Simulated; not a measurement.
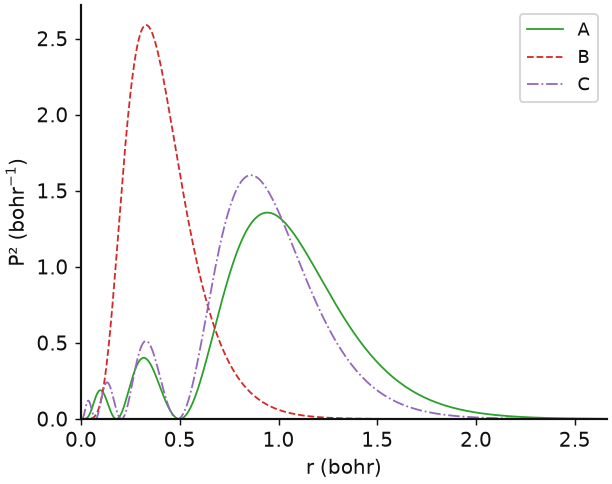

System: the Po¹¹⁺ ion, configuration [Xe] 4f14 5d5 (high spin). Computed with the in-house radial solver: non-relativistic Kohn-Sham, PBE, spin-polarised, spherical densities, point nucleus.

The plot shows the radial probability densities P² of 4f up, 5d up and 5p up.

Which curve belongs to which orbital?

Answer. A is 5d up; B is 4f up; C is 5p up. 4f up: outer maximum at 0.330 bohr, ⟨r⟩ = 0.418 bohr, 0 nodes, eigenvalue −379.0 eV; 5p up: outer maximum at 0.860 bohr, ⟨r⟩ = 0.915 bohr, 3 nodes, eigenvalue −272.9 eV; 5d up: outer maximum at 0.943 bohr, ⟨r⟩ = 1.02 bohr, 2 nodes, eigenvalue −205.4 eV.

Time and hardware: the run behind this took 0.27 s of wall time on one thread (processor not recorded).
